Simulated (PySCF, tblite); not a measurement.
# C4H4BrF3: geometry, infrared bands and NMR shifts

Wanted: the infrared bands and NMR shifts of C4H4BrF3 (`FC(F)(F)[C@@H]1C[C@@H]1Br`), by calculation.

The runs use tblite 0.8.0 and PySCF 2.14.0, with density-fitted response routines of our own; the level of theory stands in each step. All values are computed, except where a source is named. Atoms count from 0, in the outputs and in this text.

**1. The molecule as given**

12 atoms, charge 0, multiplicity 1; geometry from: force field or distance geometry start.

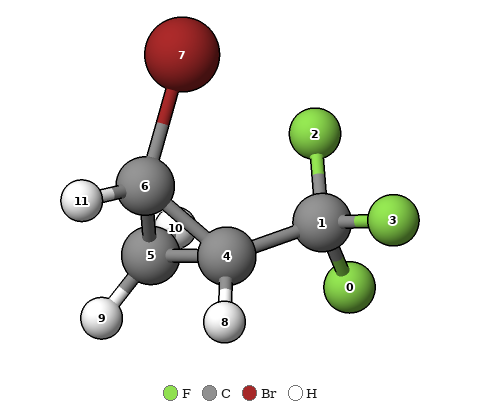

The starting geometry (fluorine green, carbon grey, bromine red, hydrogen white), atoms numbered.

**2. Relaxing the molecule with GFN2-xTB**

Job settings and geometry (Å):

```
{"job": {"kind": "relax", "xc": "GFN2-xTB", "basis": "xTB"}, "charge": 0, "multiplicity": 1}
F      1.134100    -1.935600     0.099400
C      1.274600    -0.537000     0.157400
F      1.547200    -0.094100    -1.107300
F      2.350900    -0.232700     0.977100
C     -0.031100     0.020800     0.669000
C     -1.176600    -0.336700    -0.302900
C     -0.710500     1.090200    -0.137000
Br     0.407700     1.957500    -1.421800
H     -0.298400    -0.134700     1.731000
H     -2.123400    -0.626300     0.205900
H     -0.877900    -0.891400    -1.229100
H     -1.495500     1.719400     0.332200
```

Launch:

```sh
$ OMP_NUM_THREADS=1 python probes_run.py task.json out
```

This one command runs all jobs of the session in turn.

Output:

```text
step      E/eV     max force
  0    -784.49935    3.509
  1    -784.90318    2.029
  2    -785.16880    0.989
  3    -785.22071    0.809
  4    -785.31278    0.939
  5    -785.36106    0.784
  6    -785.39103    0.367
  7    -785.40461    0.370
  8    -785.41698    0.345
  9    -785.42889    0.377
 10    -785.43816    0.218
 11    -785.44486    0.282
 12    -785.45048    0.241
 13    -785.45537    0.229
 14    -785.45916    0.174
 15    -785.46228    0.172
 16    -785.46529    0.201
 17    -785.46835    0.181
 18    -785.47104    0.139
 19    -785.47321    0.128
 20    -785.47511    0.122
 21    -785.47688    0.100
 22    -785.47812    0.086
 23    -785.47884    0.070
 24    -785.47939    0.072
 25    -785.48008    0.091
 26    -785.48104    0.103
 27    -785.48231    0.140
 28    -785.48387    0.152
 29    -785.48570    0.123
 30    -785.48760    0.130
 31    -785.48931    0.115
 32    -785.49089    0.094
 33    -785.49268    0.112
 34    -785.49471    0.106
 35    -785.49643    0.107
 36    -785.49745    0.110
 37    -785.49829    0.106
 38    -785.49953    0.106
 39    -785.50129    0.164
 40    -785.50374    0.255
 41    -785.50706    0.228
 42    -785.51131    0.171
 43    -785.51336    0.128
 44    -785.51750    0.148
 45    -785.51889    0.226
 46    -785.52040    0.141
 47    -785.52135    0.080
 48    -785.52213    0.063
 49    -785.52309    0.056
 50    -785.52346    0.044
 51    -785.52365    0.032
 52    -785.52377    0.028
 53    -785.52387    0.023
 54    -785.52393    0.018
 55    -785.52396    0.015
 56    -785.52398    0.015
 57    -785.52402    0.015
 58    -785.52405    0.018
 59    -785.52408    0.015
 60    -785.52410    0.008
```

The steps of the relaxation: (not every step is listed)

| step | energy from step 0 (eV) | largest force (eV/Å) |
| --- | --- | --- |
| 0 | 0.0000 | 3.5093 |
| 1 | -0.4038 | 2.0288 |
| 2 | -0.6694 | 0.9894 |
| 3 | -0.7214 | 0.8090 |
| 4 | -0.8134 | 0.9387 |
| 5 | -0.8617 | 0.7836 |
| 6 | -0.8917 | 0.3673 |
| 7 | -0.9053 | 0.3699 |
| 8 | -0.9176 | 0.3446 |
| 12 | -0.9511 | 0.2413 |
| 16 | -0.9659 | 0.2008 |
| 20 | -0.9758 | 0.1218 |
| 24 | -0.9800 | 0.0721 |
| 28 | -0.9845 | 0.1522 |
| 32 | -0.9915 | 0.0944 |
| 36 | -0.9981 | 0.1100 |
| 40 | -1.0044 | 0.2547 |
| 44 | -1.0181 | 0.1480 |
| 48 | -1.0228 | 0.0628 |
| 52 | -1.0244 | 0.0280 |
| 55 | -1.0246 | 0.0153 |
| 56 | -1.0246 | 0.0151 |
| 57 | -1.0247 | 0.0148 |
| 58 | -1.0247 | 0.0181 |
| 59 | -1.0247 | 0.0149 |
| 60 | -1.0247 | 0.0081 |

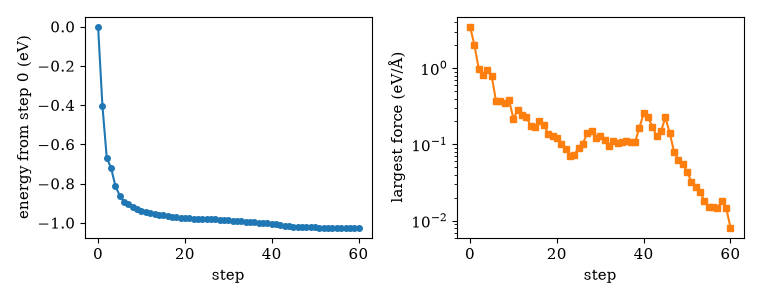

Energy and largest force along the relaxation.

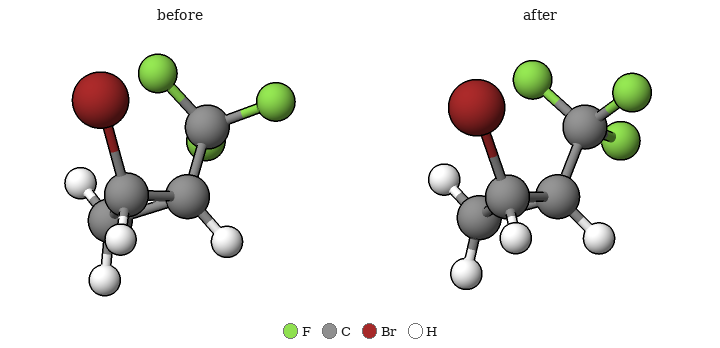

Before and after, at one scale.

Close pairs (by a distance rule), those that changed most:

| bond | before (Å) | after (Å) | change (Å) |
| --- | --- | --- | --- |
| F0–C1 | 1.407 | 1.345 | -0.061 |
| C1–F3 | 1.387 | 1.341 | -0.046 |
| C4–C5 | 1.544 | 1.504 | -0.040 |
| C5–H10 | 1.120 | 1.081 | -0.040 |
| C5–H9 | 1.113 | 1.079 | -0.034 |
| C1–F2 | 1.367 | 1.335 | -0.033 |
| C6–H11 | 1.110 | 1.081 | -0.029 |
| C4–H8 | 1.106 | 1.084 | -0.022 |

The next job starts from the end point, and lists it.

**3. Vibrational analysis with GFN2-xTB**

Job settings and geometry (Å):

```
{"job": {"kind": "ir", "xc": "GFN2-xTB", "basis": "xTB"}, "charge": 0, "multiplicity": 1}
F      1.527120    -1.835180     0.709894
C      1.281798    -0.622660     0.181161
F      1.466049    -0.739843    -1.135775
F      2.244785     0.187700     0.643701
C     -0.096081    -0.152596     0.566693
C     -1.225113    -0.256699    -0.421245
C     -0.704304     1.084802    -0.029709
Br     0.265575     2.150447    -1.304484
H     -0.288449    -0.351066     1.615022
H     -2.195946    -0.562508    -0.062658
H     -0.984709    -0.622893    -1.409084
H     -1.289528     1.719810     0.620457
```

Output:

```text
mode    cm-1     km/mol
  1      41.9      0.71
  2      88.0      1.02
  3     189.1      0.10
  4     226.5      2.05
  5     290.9      1.55
  6     381.3     15.46
  7     416.7      9.93
  8     478.0     14.96
  9     524.6     17.45
 10     551.3      8.48
 11     619.8     15.29
 12     762.6      0.66
 13     859.9      1.18
 14     948.3     28.52
 15     994.2     17.39
 16    1018.3     28.68
 17    1050.3    233.60
 18    1067.1     10.81
 19    1073.5    183.70
 20    1082.4     96.08
 21    1086.5     12.51
 22    1178.6     58.76
 23    1210.8    103.44
 24    1257.3     45.24
 25    1380.3     33.02
 26    1452.7     20.21
 27    3053.2      1.34
 28    3062.5      3.31
 29    3093.1      1.66
 30    3110.0      5.41
```

The strongest bands and the atoms that carry them (share of the mass-weighted mode):

```
cm⁻¹  km/mol                                atoms
1018    28.7  C4 24 %, C6 24 %, H10 23 %, C1 11 %
1050   233.6                     C1 59 %, F0 14 %
1074   183.7   C1 49 %, H8 18 %, C4 13 %, F3 10 %
1082    96.1   C1 22 %, H8 19 %, H9 15 %, C5 13 %
1179    58.8                    H11 37 %, C1 29 %
1211   103.4           H8 44 %, C1 29 %, H11 17 %
1257    45.2  H11 29 %, C6 21 %, H8 20 %, C4 10 %
1380    33.0  C4 36 %, H9 21 %, H10 18 %, C6 11 %
```

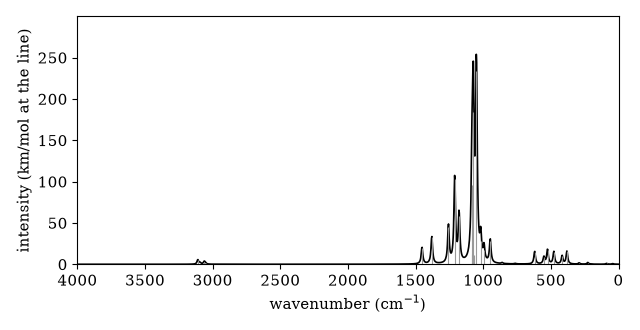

The infrared spectrum from these modes, unscaled. Lines are broadened to a width of 14 cm⁻¹ (Lorentzian).

**4. Shielding tensors: PBE0/pcSseg-1**

Settings changed since step 3:

```diff
@@ -1,2 +1,2 @@
-{"job": {"kind": "ir", "xc": "GFN2-xTB", "basis": "xTB"}, "charge": 0, "multiplicity": 1}
+{"job": {"kind": "nmr", "xc": "PBE0", "basis": "pcSseg-1"}, "charge": 0, "multiplicity": 1}
 F      1.527120    -1.835180     0.709894
```

With the program's defaults for keys left out, this is: GIAO PBE0/pcSseg-1 NMR shielding, non-relativistic, gas phase.

Output:

```text
coarse grid: 53840 points
cycle   1  E = -3027.2861783750  dE =  1.496e-01  |g| = 1.098e+00  |ddm| = 3.228e+00
cycle   2  E = -3027.1664539118  dE =  1.197e-01  |g| = 1.326e+00  |ddm| = 1.111e+00
cycle   3  E = -3027.4193280226  dE = -2.529e-01  |g| = 1.844e-01  |ddm| = 7.424e-01
cycle   4  E = -3027.4236204620  dE = -4.292e-03  |g| = 5.073e-02  |ddm| = 1.212e-01
cycle   5  E = -3027.4239800907  dE = -3.596e-04  |g| = 1.211e-02  |ddm| = 4.727e-02
cycle   6  E = -3027.4240163228  dE = -3.623e-05  |g| = 2.454e-03  |ddm| = 1.472e-02
cycle   7  E = -3027.4240175130  dE = -1.190e-06  |g| = 1.187e-03  |ddm| = 3.113e-03
final grid: 114208 points
cycle   8  E = -3027.4240185338  dE =  3.855e-07  |g| = 1.768e-03  |ddm| = 2.786e-03
cycle   9  E = -3027.4240175225  dE =  1.011e-06  |g| = 2.690e-03  |ddm| = 3.737e-03
cycle  10  E = -3027.4240192919  dE = -1.769e-06  |g| = 1.176e-04  |ddm| = 2.303e-03
cycle  11  E = -3027.4240192948  dE = -2.903e-09  |g| = 1.177e-05  |ddm| = 1.176e-04
cycle  12  E = -3027.4240192949  dE = -2.910e-11  |g| = 4.354e-06  |ddm| = 1.542e-05
converged SCF energy = -3027.4240192949

GIAO shielding tensors (ppm)
atom      isotropic    diamagn.    paramagn.     s11        s22        s33       span
  0 F      240.336     471.563    -231.226    150.915    224.490    345.603    194.688
  1 C       52.801     237.580    -184.779     46.508     54.367     57.527     11.018
  2 F      256.319     473.694    -217.375    175.861    267.944    325.152    149.291
  3 F      250.536     471.800    -221.264    165.836    248.185    337.588    171.752
  4 C      162.483     251.918     -89.435    126.923    151.198    209.327     82.404
  5 C      170.689     250.382     -79.693    138.515    171.447    202.103     63.588
  6 C      154.505     248.791     -94.287    116.172    140.365    206.978     90.806
  7 Br    2243.652    3121.229    -877.577   1736.473   1972.411   3022.073   1285.600
  8 H       29.985      30.218      -0.232     23.215     27.522     39.218     16.003
  9 H       30.411      29.688       0.723     24.871     25.215     41.146     16.275
 10 H       30.399      29.610       0.789     25.228     29.377     36.593     11.365
 11 H       28.634      29.560      -0.926     19.933     26.743     39.226     19.293
```

Wall time 20 s (1 thread of Arm Neoverse V2, shared host); peak memory 0.76 GiB.

Shifts follow as δ = σ(reference) − σ, with reference shieldings (ppm) from runs at the same level and on the same kind of geometry: ¹H TMS 31.72, ¹³C TMS 186.9, ¹⁹F CFCl3 170.9, ⁷⁹Br HBr 2622. The references are single molecules in the gas phase, so shifts against H2O, NH3, PH3, H3PO4 or CFCl3 are not on the usual liquid scales and can be off by tens of ppm. Atoms listed in one row are averaged.

```
     atoms                                                 environment  σ (ppm)  δ (ppm)  δ scaled to CDCl3
        C1                                                  CF3 carbon     52.8    134.1              129.0
        C6                three-membered-ring carbon bearing a halogen    154.5     32.4               14.9
        C4                                  three-membered-ring carbon    162.5     24.4               21.9
        C5                                  three-membered-ring carbon    170.7     16.2               13.9
       H11  hydrogen on a three-membered-ring carbon bearing a halogen    28.63     3.08               3.01
        H8                    hydrogen on a three-membered-ring carbon    29.99     1.73               1.74
       H10                    hydrogen on a three-membered-ring carbon    30.40     1.32               1.35
        H9                    hydrogen on a three-membered-ring carbon    30.41     1.31               1.34
F0, F2, F3                                     fluorine of a CF3 group    249.1    -78.1                  –
       Br7                                         bromine bonded to C     2244      378                  –
```

The scaled column applies a straight-line fit of computed shieldings to shifts measured in CDCl3, with any fitted terms for Cl, Br or S neighbours, and one for carbons that bear F (root-mean-square error 0.16 ppm for H, 1.9 ppm for C).

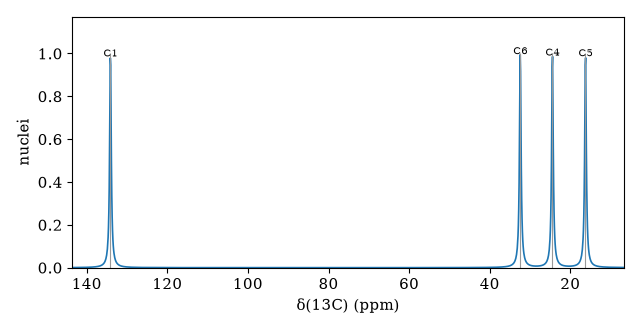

¹³C lines at the computed shifts, without couplings. Lines are broadened to a width of 0.47 ppm (Lorentzian).

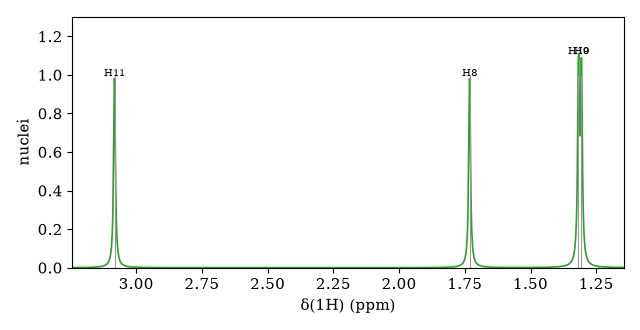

¹H lines at the computed shifts, without couplings. Lines are broadened to a width of 0.01 ppm (Lorentzian).

The run also stored atomic charges by several schemes (e):

```
     atoms  Mulliken    IAO  Hirshfeld  ESP fit
F0, F2, F3     -0.27  -0.28      -0.09    -0.15
        C1      0.88   0.81       0.26     0.43
        C4     -0.34  -0.19      -0.07    -0.17
        C5     -0.10  -0.28      -0.09    -0.25
        C6     -0.19  -0.18      -0.03    -0.30
       Br7     -0.09  -0.02      -0.03    -0.03
```

ESP fit charges:

```csv
atom,value (e)
F0,-0.18
C1,0.43
F2,-0.12
F3,-0.16
C4,-0.17
C5,-0.25
C6,-0.30
Br7,-0.03
H8,0.19
H9,0.17
H10,0.17
H11,0.24
```

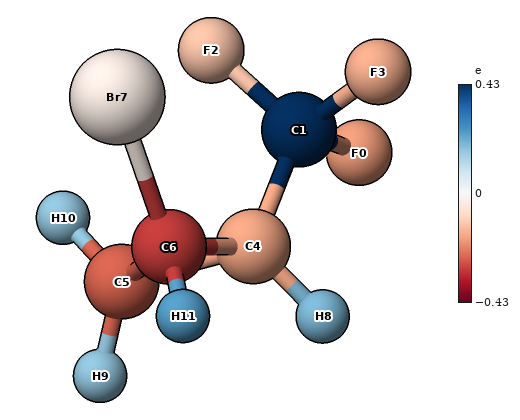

ESP fit charges, as colours on the atoms.

Mayer bond orders: F0–C1 0.99, C1–F2 1.00, C1–F3 1.00, C1–C4 0.99, C4–C5 0.92, C5–C6 0.92, C6–Br7 1.04, C6–C4 0.90.

Ring of atoms C4, C5, C6: NICS(0) -41.6, NICS(1) -8.6, NICS(1)zz -21.0 ppm (means of both faces).

The two faces differ (NICS(1)zz -24.5 and -17.5 ppm).

In rings of three or four atoms NICS is ruled by the nearby σ bonds, so it says little on aromaticity.

**5. Outcome**

| quantity | value |
| --- | --- |
| strongest single infrared mode (GFN2-xTB) | 1050 cm⁻¹, 234 km/mol |
| zero-point energy (GFN2-xTB) | 46.5 kcal/mol |
| ¹³C shifts against TMS (PBE0/pcSseg-1) | 134.1, 32.4, 24.4, 16.2 ppm |
| ¹H shifts against TMS (PBE0/pcSseg-1) | 3.08, 1.73, 1.32, 1.31 ppm |
| ¹⁹F shifts against CFCl3 (PBE0/pcSseg-1, means over atoms taken as alike) | -78.1 ppm |
| ⁷⁹Br shifts against HBr (PBE0/pcSseg-1) | 378 ppm |

In words: The optimisation took 60 steps and gained 1.025 eV; among the close pairs (by a distance rule), F0–C1 changed most, from 1.407 to 1.345 Å. No mode is imaginary among the 30: a minimum at this level. The strongest single mode, at 1050 cm⁻¹, moves mainly C1. Unscaled tight-binding wavenumbers are off by several per cent, some by more. Its intensities can rank the bands wrongly. C6 stands next to heavy halogen, whose spin-orbit shielding this run leaves out, so the computed shift lies too far downfield, most of all for carbon beside Br or I. The most deshielded hydrogen is H11 (hydrogen on a three-membered-ring carbon bearing a halogen), at 3.08 ppm: its carbon carries Br, which withdraws density. At PBE0/pcSseg-1: The widest tensor belongs to Br7: span 1286 ppm, with a paramagnetic part of -878 ppm. Spin-orbit coupling is left out, which matters for shieldings and couplings at and beside the heavy atoms.
